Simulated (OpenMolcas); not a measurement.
## Excited-state calculation, with input and output: CHN (part 1 of 3)

System: CHN (hydrogen isocyanide), SMILES [C-]#[NH+].
Method: MC-PDFT (tPBE)/ANO-L-VDZP (OpenMolcas 26.06).

The geometry comes from this level: PBE0-D4/def2-TZVP.

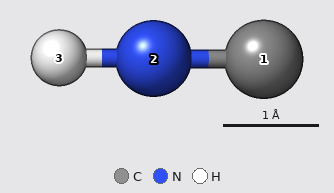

*The input geometry (ball-and-stick view, seen on its broad side; atoms are numbered from 1 in the order of the input).*

Bond lengths as drawn: C–N 1.16 Å and H–N 1.00 Å.

Results in brief

| quantity | value |
| --- | --- |
| outcome | converged |
| total energy | −93.281384 hartree |
| basis functions | 33 |
| dipole moment | 3.40 debye |
| hardware | 1 thread of Arm Neoverse V2, 24 GiB of memory available, shared host |
| wall time | 6.9 s |
| peak memory | 0.084 GiB |

Input
```
&GATEWAY
  COORD
  3
  angstrom
  C       -0.623470       0.883520      -0.241540
  N        0.031410      -0.044070       0.012200
  H        0.592060      -0.839450       0.229340
  BASIS=ANO-L-VDZP
  GROUP=NoSym
  RICD

&SEWARD

&RASSCF
  FILEORB=$CurrDir/step2.RasOrb
  SPIN=1
  NACTEL=10 0 0
  INACTIVE=2
  RAS2=9
  CIROOT=6 6 1
  ORBLISTING=Nothing

&MCPDFT
  KSDFT=T:PBE
```

Command:
```bash
export MOLCAS_MEM=1860
pymolcas step5.inp > step5.log
```

The program's output
```
--- Start Module: gateway ---

                                              &GATEWAY

                       available to each process: 1.9 GB of memory, 1 thread

++    Symmetry information:
      ---------------------

                    Character Table for C1

                             E
                    a        1  x, y, xy, Rz, z, xz, Ry, yz, Rx, I
--

++    Basis set information:
      ----------------------

      Basis set label: C.ANO-L...3S2P1D.

      Electronic valence basis set:
      ------------------
      Associated Effective Charge   6.000000 au
      Associated Actual Charge      6.000000 au
      Nuclear Model: Point charge

      Shell  nPrim  nBasis  Cartesian Spherical Contaminant
         s      14       3        X
         p       9       2        X
         d       4       1                 X

      Basis set label: N.ANO-L...3S2P1D.

      Electronic valence basis set:
      ------------------
      Associated Effective Charge   7.000000 au
      Associated Actual Charge      7.000000 au
      Nuclear Model: Point charge

      Shell  nPrim  nBasis  Cartesian Spherical Contaminant
         s      14       3        X
         p       9       2        X
         d       4       1                 X

      Basis set label: H.ANO-L...2S1P.

      Electronic valence basis set:
      ------------------
      Associated Effective Charge   1.000000 au
      Associated Actual Charge      1.000000 au
      Nuclear Model: Point charge

      Shell  nPrim  nBasis  Cartesian Spherical Contaminant
         s       8       2        X
         p       4       1        X
--

++    Molecular structure info:
      -------------------------

                    ************************************************
                    **** Cartesian Coordinates / bohr, angstrom ****
                    ************************************************

     Center  Label                x              y              z                     x              y              z
        1      C1              -1.178188       1.669611      -0.456444             -0.623470       0.883520      -0.241540
        2      N2               0.059356      -0.083280       0.023055              0.031410      -0.044070       0.012200
        3      H3               1.118831      -1.586331       0.433390              0.592060      -0.839450       0.229340

                    ***************************************
                    *    InterNuclear Distances / bohr    *
                    ***************************************

               1 C1            2 N2            3 H3
    1 C1       0.000000
    2 N2       2.198650        0.000000
    3 H3       4.082800        1.884150        0.000000

                    *******************************************
                    *    InterNuclear Distances / angstrom    *
                    *******************************************

               1 C1            2 N2            3 H3
    1 C1       0.000000
    2 N2       1.163475        0.000000
    3 H3       2.160525        0.997049        0.000000

                    **************************************
                    *    Valence Bond Angles / degree    *
                    **************************************
                          Atom centers                 Phi
                      1 C1       2 N2       3 H3       179.95
--

            Nuclear Potential Energy             24.28741457 au

--- Stop Module: gateway /rc=_RC_ALL_IS_WELL_ ---

--- Start Module: seward ---

                                              &SEWARD

                       available to each process: 1.9 GB of memory, 1 thread

               SEWARD will generate:
                  Multipole Moment integrals up to order  2
                  Kinetic Energy integrals
                  Nuclear Attraction integrals (point charge)
                  One-Electron Hamiltonian integrals
                  Velocity integrals
                  Orbital angular momentum around ( -0.4509   0.6394  -0.1747 )
                  Velocity quadrupole around ( -0.4509   0.6394  -0.1747 )
                  RI decomposed two-electron repulsion integrals stored Cholesky style
                   - acCD auxiliary basis
                   - CD Threshold:   1.00E-04

                   Integrals are discarded if absolute value <: 1.00E-14
                   Integral cutoff threshold is set to       <: 1.00E-16

            Nuclear Potential Energy             24.28741457 au

      Basis set specifications :
      Symmetry species         a
      Basis functions           33

--- Stop Module: seward /rc=_RC_ALL_IS_WELL_ ---

--- Start Module: rasscf ---

                                              &RASSCF

                       available to each process: 1.9 GB of memory, 1 thread

      Header of the ONEINT file:
      --------------------------

      OrdInt status: non-squared

      Cartesian coordinates in angstrom:
      -----------------------------------------------------
      No.  Label        X            Y            Z
      -----------------------------------------------------
       1   C1        -0.62347000   0.88352000  -0.24154000
       2   N2         0.03141000  -0.04407000   0.01220000
       3   H3         0.59206000  -0.83945000   0.22934000
      -----------------------------------------------------
      Nuclear repulsion energy =   24.28741457

++    Wave function specifications:
      -----------------------------

      Number of closed shell electrons           4
      Number of electrons in active shells      10
      Max number of holes in RAS1 space          0
      Max nr of electrons in RAS3 space          0
      Number of inactive orbitals                2
      Number of active orbitals                  9
      Number of secondary orbitals              22
      Spin quantum number                      0.0
      State symmetry                             1
--

++    Orbital specifications:
      -----------------------

      Symmetry species                           1
                                                 a
      Frozen orbitals                            0
      Inactive orbitals                          2
      Active orbitals                            9
      RAS1 orbitals                              0
      RAS2 orbitals                              9
      RAS3 orbitals                              0
      Secondary orbitals                        22
      Deleted orbitals                           0
      Number of basis functions                 33
--

++    CI expansion specifications:
      ----------------------------

      Number of CSFs                          5292
      Number of spin combinations             8001
      Number of determinants                 15876
      Number of root(s) required                 6
      Root chosen for geometry opt.              6
      CI roots used                              1     2     3     4     5     6
      weights                                0.167 0.167 0.167 0.167 0.167 0.167
      highest root included in the CI            6
      max. size of the explicit Hamiltonian    200
--

++    Optimization specifications:
      ----------------------------

      RASSCF algorithm: LK RI/DF
      Maximum number of macro iterations       200
      Maximum number of SX iterations          100
      Threshold for RASSCF energy            1.000E-08
      Threshold for max MO rotation          1.000E-01
      Threshold for max BLB element          1.000E-04
      Level shift parameter                  5.000E-01
      Make Quasi-Newton update
--

      The MO-coefficients are taken from the file:
      step2.RasOrb
      Title: RASSCF average (pseudo-natural) orbitals

      Total molecular charge    0.00

      ************************************************************************************************************************
      *                                            Wave function control section                                             *
      ************************************************************************************************************************

                                         RASSCF iterations: Energy and convergence statistics
                                         ----------------------------------------------------

          iter iter root      energy       change     param      element    value   shift minimum  type update hh:mm:ss
 Nr of preliminary CI iterations:   5
        1   1    4    0   -92.71333644    0.00E+00   1.03E-04    6  17 1 -4.84E-05   0.27   0.00    SX    NO    0:00:00
        2   1    3    0   -92.71333645   -1.66E-08* -3.70E-05    3  30 1 -8.75E-06   0.27   0.00    SX    NO    0:00:00
        3   1    3    0   -92.71333646   -1.57E-09  -1.69E-05    9  14 1 -3.13E-06   0.27   0.00    SX    NO    0:00:00
        4   6    4    0   -92.71333784   -1.38E-06*  7.92E-05    5  26 1  4.16E-05   0.27   0.00    SX    NO    0:00:00
        5   2    4    0   -92.71333785   -1.10E-08* -6.06E-05    5  18 1  1.23E-05   0.27   1.57    QN   YES    0:00:00
        6   2    3    0   -92.71333785   -2.41E-09   1.99E-05    1  30 1 -4.65E-06   0.27   1.08    QN   YES    0:00:00
      Convergence after  6 iterations
        7   2    3    0   -92.71333785   -3.16E-10   1.99E-05    3  29 1 -1.78E-06   0.27   1.08    QN   YES    0:00:00

      ************************************************************************************************************************
                                                      Wave function printout:
                       occupation of active orbitals, and spin coupling of open shells (u,d: Spin up or down)
      ************************************************************************************************************************

      Note: transformation to natural orbitals
      has been made, which may change the order of the CSFs.

      printout of CI-coefficients larger than  0.05 for root  1
      energy=     -92.996153
      conf/sym  111111111     Coeff  Weight
             1  222220000  -0.96092 0.92337
             3  222202000   0.06511 0.00424
             6  222200200   0.06511 0.00424
           179  222020200   0.10234 0.01047
           227  22ud2ud00  -0.09390 0.00882
           376  220222000   0.10234 0.01047
           676  22uu2dd00   0.08471 0.00718

      printout of CI-coefficients larger than  0.05 for root  2
      energy=     -92.667055
      conf/sym  111111111     Coeff  Weight
             2  2222ud000   0.93031 0.86547
             8  22220u0d0  -0.05479 0.00300
            19  222udud00   0.16186 0.02620
            57  22u2d2000  -0.21069 0.04439
           180  2220ud200  -0.11912 0.01419
           228  22udu2d00   0.07539 0.00568
           335  u22dudud0  -0.05002 0.00250
           426  2ud222000  -0.05690 0.00324
           677  22uud2d00  -0.06059 0.00367

      printout of CI-coefficients larger than  0.05 for root  3
      energy=     -92.667054
      conf/sym  111111111     Coeff  Weight
             4  2222u0d00   0.93031 0.86547
             9  222200ud0  -0.05479 0.00300
            22  222ud0200   0.21069 0.04439
            59  22u2dud00  -0.16186 0.02620
           230  22udud200  -0.07539 0.00568
           279  2u2d20200   0.05690 0.00324
           378  2202u2d00   0.11912 0.01419
           678  22uudd200  -0.06059 0.00367

      printout of CI-coefficients larger than  0.05 for root  4
      energy=     -92.652495
      conf/sym  111111111     Coeff  Weight
            16  222u2d000  -0.68591 0.47048
            23  222u0d200  -0.06772 0.00459
            58  22u220d00  -0.68588 0.47043
            61  22u202d00   0.06772 0.00459
           177  22202ud00   0.07991 0.00639
           226  22ud22000  -0.07991 0.00639
           229  22ud20200   0.07991 0.00639
           377  22022ud00  -0.07991 0.00639

      printout of CI-coefficients larger than  0.05 for root  5
      energy=     -92.648635
      conf/sym  111111111     Coeff  Weight
             3  222202000   0.08313 0.00691
             6  222200200  -0.08313 0.00691
            18  222u20d00  -0.67708 0.45844
            21  222u02d00   0.06653 0.00443
            56  22u22d000  -0.67708 0.45844
            63  22u20d200  -0.06653 0.00443
           179  222020200   0.12760 0.01628
           376  220222000  -0.12760 0.01628

      printout of CI-coefficients larger than  0.05 for root  6
      energy=     -92.648635
      conf/sym  111111111     Coeff  Weight
             5  22220ud00   0.11757 0.01382
            16  222u2d000   0.67707 0.45842
            23  222u0d200   0.06653 0.00443
            58  22u220d00  -0.67710 0.45846
            61  22u202d00   0.06653 0.00443
           177  22202ud00  -0.09669 0.00935
           226  22ud22000   0.08376 0.00702
           229  22ud20200   0.08376 0.00702
           377  22022ud00  -0.09670 0.00935

      Natural orbitals and occupation numbers for root  1
      sym 1:   1.989350   1.980978   1.951294   1.951294   1.972361   0.060136   0.060136   0.021185   0.013265

      Natural orbitals and occupation numbers for root  2
      sym 1:   1.986640   1.973740   1.974573   1.927009   1.006728   1.022023   0.075085   0.021613   0.012590

      Natural orbitals and occupation numbers for root  3
      sym 1:   1.986639   1.973741   1.927008   1.974572   1.006730   0.075085   1.022021   0.021613   0.012590

      Natural orbitals and occupation numbers for root  4
      sym 1:   1.990491   1.982892   1.494054   1.494009   1.972825   0.518300   0.518257   0.018078   0.011094

      Natural orbitals and occupation numbers for root  5
      sym 1:   1.989326   1.982071   1.501511   1.501512   1.939257   0.528301   0.528300   0.018724   0.010999

      Natural orbitals and occupation numbers for root  6
      sym 1:   1.989326   1.982071   1.501490   1.501534   1.939257   0.528279   0.528322   0.018724   0.010999

      ************************************************************************************************************************
      *                                                    Final results                                                     *
      ************************************************************************************************************************

++    Final optimization conditions:
      ------------------------------
```
